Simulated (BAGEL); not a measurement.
# C2H7BN (SMILES B[N]CC): UHF/STO-3G (density fitting with qzvpp-jkfit)

What is the vertical doublet–quartet gap of C2H7BN at UHF/STO-3G (density fitting with qzvpp-jkfit)? 

The results are computed with BAGEL 1.2.2.

3 further runs of the same task are left out: 3 set aside as unsound or not needed.

## 1. The system as given

C2H7BN has 11 atoms, charge 0, and is taken as a doublet. As SMILES, `B[N]CC`. The shape is that of a PBE0-D4/def2-TZVP optimisation. This is one conformer, not always the lowest.

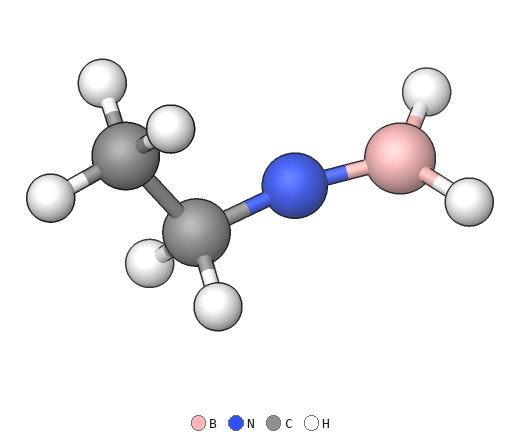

The structure, seen from a chosen angle (boron pink, nitrogen blue, carbon grey, hydrogen white).

## 2. The energy at UHF/STO-3G (density fitting with qzvpp-jkfit)

Contents of input.json:

```json
{ "bagel": [

{
  "title": "molecule",
  "basis": "sto-3g",
  "df_basis": "qzvpp-jkfit",
  "angstrom": "true",
  "geometry": [
    { "atom": "B", "xyz": [   -0.551000,    2.050400,    0.161600 ] },
    { "atom": "N", "xyz": [   -0.413000,    0.769000,   -0.178600 ] },
    { "atom": "C", "xyz": [    0.060700,   -0.456200,   -0.643000 ] },
    { "atom": "C", "xyz": [    0.405700,   -1.447700,    0.457300 ] },
    { "atom": "H", "xyz": [   -1.575600,    2.458300,    0.643800 ] },
    { "atom": "H", "xyz": [    0.377100,    2.804600,   -0.022800 ] },
    { "atom": "H", "xyz": [   -0.667100,   -0.893200,   -1.341400 ] },
    { "atom": "H", "xyz": [    0.954300,   -0.250200,   -1.257500 ] },
    { "atom": "H", "xyz": [    0.781100,   -2.378300,    0.025900 ] },
    { "atom": "H", "xyz": [   -0.476800,   -1.677900,    1.056700 ] },
    { "atom": "H", "xyz": [    1.169900,   -1.036000,    1.118600 ] }
  ]
},
{ "title": "uhf", "nopen": 1 },
{ "title": "print", "file": "orbitals.molden", "orbitals": "true" }

]}
```

Run with:

```sh
$ BAGEL_NUM_THREADS=1 BAGEL input.json > input.out
```

Output:

```text
* using 1 threads per process

  ===============================================================
  ===============================================================

  *** Geometry ***

  { "atom" : "B", "xyz" : [     -1.041239,      3.874694,      0.305380 ] },
  { "atom" : "N", "xyz" : [     -0.780457,      1.453199,     -0.337505 ] },
  { "atom" : "C", "xyz" : [      0.114706,     -0.862093,     -1.215094 ] },
  { "atom" : "C", "xyz" : [      0.766662,     -2.735757,      0.864172 ] },
  { "atom" : "H", "xyz" : [     -2.977452,      4.645514,      1.216606 ] },
  { "atom" : "H", "xyz" : [      0.712616,      5.299926,     -0.043086 ] },
  { "atom" : "H", "xyz" : [     -1.260636,     -1.687903,     -2.534879 ] },
  { "atom" : "H", "xyz" : [      1.803366,     -0.472809,     -2.376331 ] },
  { "atom" : "H", "xyz" : [      1.476065,     -4.494336,      0.048944 ] },
  { "atom" : "H", "xyz" : [     -0.901021,     -3.170771,      1.996874 ] },
  { "atom" : "H", "xyz" : [      2.210791,     -1.957756,      2.113848 ] },

  Number of auxiliary basis functions:      428

  Since a DF basis is specified, we compute 2- and 3-index integrals:
    o Being stored without compression. Storage requirement is 0.002 GB

  Number of basis functions:       27
  Number of electrons      :       31

    * METHOD: MOLECULE                             0.11

  *** Open-shell HF ***

  === Nuclear Repulsion ===
   109.5520094550

      * DIIS with orbital gradients will be used.

  === UHF iteration (sto-3g) ===
      0       -156.90114457          0.02889467           0.02
      1       -156.96934854          0.01003767           0.02
      2       -156.97932787          0.00386199           0.02
      3       -156.98114541          0.00159583           0.02
      4       -156.98188670          0.00026499           0.02
      5       -156.98203704          0.00008647           0.02
      6       -156.98211394          0.00004417           0.02
      7       -156.98214834          0.00003845           0.02
      8       -156.98219819          0.00002491           0.02
      9       -156.98221056          0.00000607           0.02
     10       -156.98221090          0.00000451           0.02
     11       -156.98221085          0.00000154           0.02
     12       -156.98221088          0.00000128           0.02
     13       -156.98221090          0.00000052           0.02
     14       -156.98221091          0.00000014           0.02
     15       -156.98221091          0.00000008           0.02
     16       -156.98221091          0.00000006           0.02
     17       -156.98221091          0.00000005           0.02
     18       -156.98221091          0.00000001           0.02
    * SCF iteration converged.

    * S^2 (UHF) is 0.7832

    * Permanent dipole moment:
           (   -0.223669,     0.807911,     0.238510) a.u.

    * METHOD: UHF                                  0.39

    * METHOD: PRINT                                0.00

  ===============================================================
```

It took 0.66 s on 1 thread of Arm Neoverse V2, shared host; peak memory 0.081 GiB.

## 3. The quartet

Contents of hf.json:

```json
{ "bagel" : [

{
  "title" : "molecule",
  "basis" : "sto-3g",
  "df_basis" : "qzvpp-jkfit",
  "angstrom" : "true",
  "geometry" : [
    { "atom" : "B", "xyz" : [   -0.551000,    2.050400,    0.161600 ] },
    { "atom" : "N", "xyz" : [   -0.413000,    0.769000,   -0.178600 ] },
    { "atom" : "C", "xyz" : [    0.060700,   -0.456200,   -0.643000 ] },
    { "atom" : "C", "xyz" : [    0.405700,   -1.447700,    0.457300 ] },
    { "atom" : "H", "xyz" : [   -1.575600,    2.458300,    0.643800 ] },
    { "atom" : "H", "xyz" : [    0.377100,    2.804600,   -0.022800 ] },
    { "atom" : "H", "xyz" : [   -0.667100,   -0.893200,   -1.341400 ] },
    { "atom" : "H", "xyz" : [    0.954300,   -0.250200,   -1.257500 ] },
    { "atom" : "H", "xyz" : [    0.781100,   -2.378300,    0.025900 ] },
    { "atom" : "H", "xyz" : [   -0.476800,   -1.677900,    1.056700 ] },
    { "atom" : "H", "xyz" : [    1.169900,   -1.036000,    1.118600 ] }
  ]
},
{ "title" : "uhf", "nopen" : 3 },
{ "title" : "print", "file" : "orbitals.molden", "orbitals" : "true" }

]}
```

Run with:

```sh
$ BAGEL_NUM_THREADS=1 BAGEL hf.json > hf.out
```

Output:

```text
* using 1 threads per process

  ===============================================================
  ===============================================================

  *** Geometry ***

  { "atom" : "B", "xyz" : [     -1.041239,      3.874694,      0.305380 ] },
  { "atom" : "N", "xyz" : [     -0.780457,      1.453199,     -0.337505 ] },
  { "atom" : "C", "xyz" : [      0.114706,     -0.862093,     -1.215094 ] },
  { "atom" : "C", "xyz" : [      0.766662,     -2.735757,      0.864172 ] },
  { "atom" : "H", "xyz" : [     -2.977452,      4.645514,      1.216606 ] },
  { "atom" : "H", "xyz" : [      0.712616,      5.299926,     -0.043086 ] },
  { "atom" : "H", "xyz" : [     -1.260636,     -1.687903,     -2.534879 ] },
  { "atom" : "H", "xyz" : [      1.803366,     -0.472809,     -2.376331 ] },
  { "atom" : "H", "xyz" : [      1.476065,     -4.494336,      0.048944 ] },
  { "atom" : "H", "xyz" : [     -0.901021,     -3.170771,      1.996874 ] },
  { "atom" : "H", "xyz" : [      2.210791,     -1.957756,      2.113848 ] },

  Number of auxiliary basis functions:      428

  Since a DF basis is specified, we compute 2- and 3-index integrals:
    o Being stored without compression. Storage requirement is 0.002 GB

  Number of basis functions:       27
  Number of electrons      :       31

    * METHOD: MOLECULE                             0.11

  *** Open-shell HF ***

  === Nuclear Repulsion ===
   109.5520094550

      * DIIS with orbital gradients will be used.

  === UHF iteration (sto-3g) ===
      0       -156.63485823          0.03582229           0.02
      1       -156.74671129          0.01217992           0.02
      2       -156.76312954          0.00445436           0.02
      3       -156.76601014          0.00193301           0.02
      4       -156.76692965          0.00049938           0.02
      5       -156.76704739          0.00018969           0.02
      6       -156.76707274          0.00004627           0.02
      7       -156.76707447          0.00001155           0.02
      8       -156.76707480          0.00000335           0.02
      9       -156.76707486          0.00000157           0.02
     10       -156.76707488          0.00000054           0.02
     11       -156.76707488          0.00000021           0.02
     12       -156.76707488          0.00000008           0.02
     13       -156.76707488          0.00000003           0.02
     14       -156.76707488          0.00000001           0.02
     15       -156.76707488          0.00000000           0.02
    * SCF iteration converged.

    * S^2 (UHF) is 3.7755

    * Permanent dipole moment:
           (   -0.457511,     2.204001,     0.569527) a.u.

    * METHOD: UHF                                  0.30

    * METHOD: PRINT                                0.00

  ===============================================================
```

Wall time 0.58 s (1 thread of Arm Neoverse V2, shared host); peak memory 0.081 GiB.

## 4. What came out

At UHF/STO-3G (density fitting with qzvpp-jkfit):

| quantity | value |
| --- | --- |
| doublet: total energy | -156.98221 Eh |
| doublet: dipole moment | 2.22 D |
| doublet: ⟨S²⟩ | 0.783 |
| quartet: total energy | -156.76707 Eh |
| quartet: dipole moment | 5.90 D |
| quartet: ⟨S²⟩ | 3.776 |
| vertical energy of the quartet above the doublet | 5.854 eV |

What this shows: At this shape the quartet lies 5.85 eV (135 kcal/mol) above the doublet. In a minimal basis such a difference can be off by several eV, whatever the method.
